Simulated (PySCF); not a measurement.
```xyz
23

C     3.7198   -0.5394   -0.1917
C     2.2411   -0.6429   -0.1016
C     1.2851    0.3522   -0.1423
N     0.1071   -0.2989   -0.0176
C    -1.2587    0.2007    0.0098
C    -1.8750   -0.2197    1.3470
C    -1.2750    1.7203   -0.1313
C    -2.0107   -0.4528   -1.1531
N     0.3323   -1.6026    0.0920
N     1.5921   -1.8176    0.0433
H     4.1782   -0.9483    0.7071
H     4.0178    0.5001   -0.3056
H     4.0831   -1.1127   -1.0428
H     1.3768    1.4114   -0.2468
H    -1.3426    0.2468    2.1734
H    -2.9183    0.0792    1.3917
H    -1.8075   -1.2987    1.4567
H    -2.3044    2.0684   -0.1071
H    -0.8340    2.0298   -1.0764
H    -0.7368    2.1946    0.6865
H    -1.5747   -0.1517   -2.1036
H    -1.9445   -1.5341   -1.0688
H    -3.0558   -0.1569   -1.1397
```

Geometry: GFN2-xTB.

These are results of PBE0/pcSseg-1, SCF density, gas phase, non-relativistic (PySCF 2.14.0), not measurements.

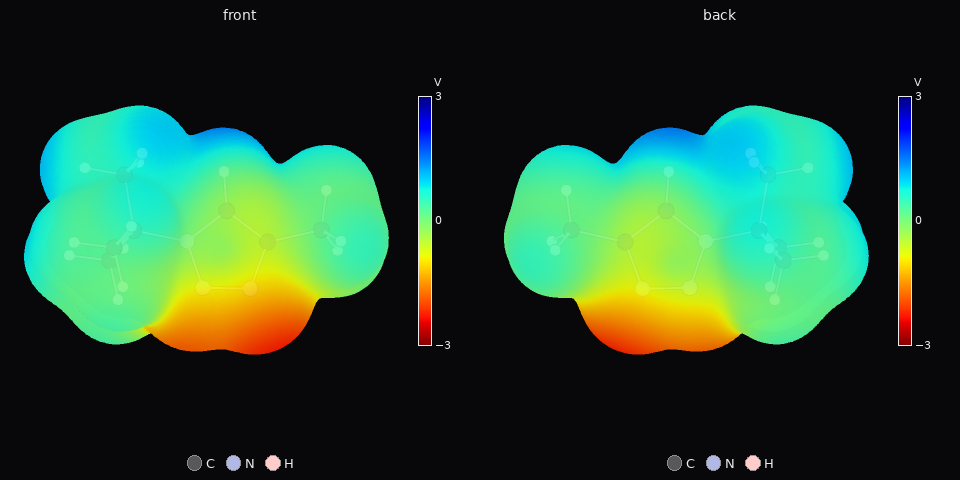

C7H13N3. The electrostatic potential painted on the density surface at 0.002 e/bohr³, seen from the front and from behind; the colour scale runs from red (negative) to blue (positive).

Describe the electrostatic potential map.

The most negative region (about −2.2 V, or −51 kcal/mol for a unit charge) lies over N10, the most positive (about +1.4 V, or +32 kcal/mol for a unit charge) over H14. N10 is a likely acceptor of a hydrogen bond.

Time and hardware: the PBE0/pcSseg-1 NMR shielding run behind this (23 atoms in its input) took 47 s (wall time) on one thread of Intel Xeon 6975P-C, with a peak memory of 1.1 GiB. The host was shared, so the time is rough.
